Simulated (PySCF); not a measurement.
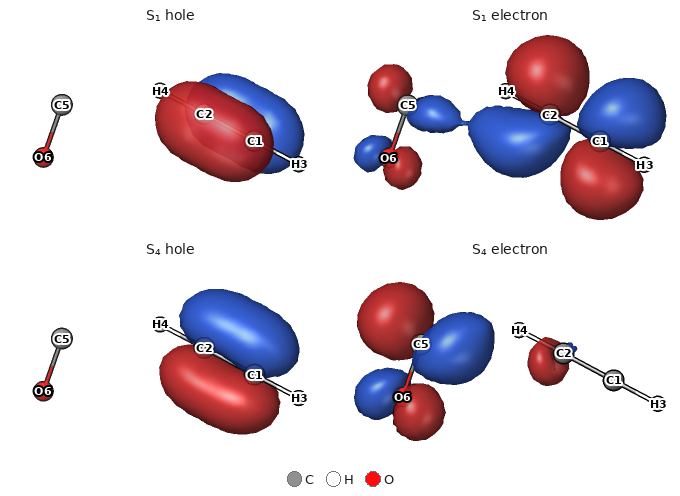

Figure. C3H2O, SMILES `C#C.[C-]#[O+]`. Leading natural transition orbitals (TDA singlet states).

Level of theory: CAM-B3LYP/def2-SVP (PySCF), at a geometry from GFN2-xTB. The pair's geometry is semi-empirical, so its contact may be too short or too long. Without diffuse functions Rydberg states are missing, so the states' numbers hold for this basis only.

### Describe these excited states.

By state:
- S₁: 6.80 eV (182 nm), f = 0.000 (dark); the leading pair carries 66 %; hole on C1 and C2 (47 % each), electron on C1 and C2 (37 % each), C5 (8 %) and H4 (8 %) (shares are of the whole state, not of the leading pair alone); their centroids lie 0.5 Å apart.
- S₄: 7.64 eV (162 nm), f = 0.030, charge transfer; the leading pair carries 82 %; hole on C1 and C2 (46 % each), electron on C5 (55 %), O6 (25 %) and C2 (8 %) (shares are of the whole state, not of the leading pair alone); their centroids lie 3.2 Å apart; S₅ lies within 0.1 eV of it.

Cost: the PySCF run behind this (6 atoms in its input) needed 42 s of wall time on one thread of Arm Neoverse V1. The host was shared with other jobs.
